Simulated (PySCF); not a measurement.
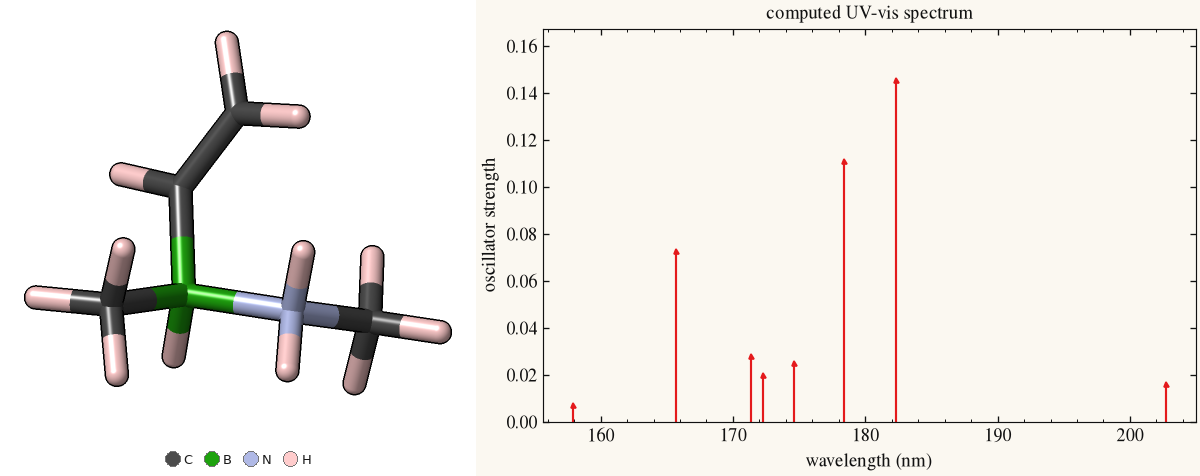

Computed absorption of C₄H₁₂BN, SMILES C=C[B@H-](C)[NH2+]C. Vertical TDDFT excitations, CAM-B3LYP/def2-SVPD with PySCF 2.14.0, at a GFN2-xTB geometry (no frequency check), gas phase. The lowest 8 singlet states are shown.

> Does any vertical transition fall in the visible?

No singlet lies below 3.1 eV (beyond 400 nm), so at this level no vertical transition falls in the visible.

> Which of the computed transitions is the brightest, and what character does the calculation give it?

S2 at 6.80 eV (182 nm), f = 0.145, mixed, the largest part being HOMO → LUMO+1 (34 %).

> List the transitions behind the spectrum.

```
state  E (eV)  λ (nm)      f        main character
   S1    6.12     203  0.016    HOMO → LUMO (88 %)
   S2    6.80     182  0.145  HOMO → LUMO+1 (34 %)
   S3    6.95     178  0.111  HOMO → LUMO+1 (23 %)
   S4    7.10     175  0.025  HOMO → LUMO+3 (36 %)
   S5    7.20     172  0.020  HOMO−1 → LUMO (70 %)
   S6    7.23     171  0.028  HOMO → LUMO+4 (72 %)
   S7    7.48     166  0.073  HOMO → LUMO+3 (37 %)
   S8    7.85     158  0.007  HOMO−2 → LUMO (71 %)
```

Caveats: the tight-binding geometry is rougher than a DFT one and adds to the error; one conformer of a flexible molecule; core orbitals are frozen in the response.

Cost: the TDDFT CAM-B3LYP/def2-SVPD run behind this (18 atoms in its input) took 74 s of wall time on one thread of Arm Neoverse N1, with a peak memory of 0.98 GiB. The host was shared with other jobs.
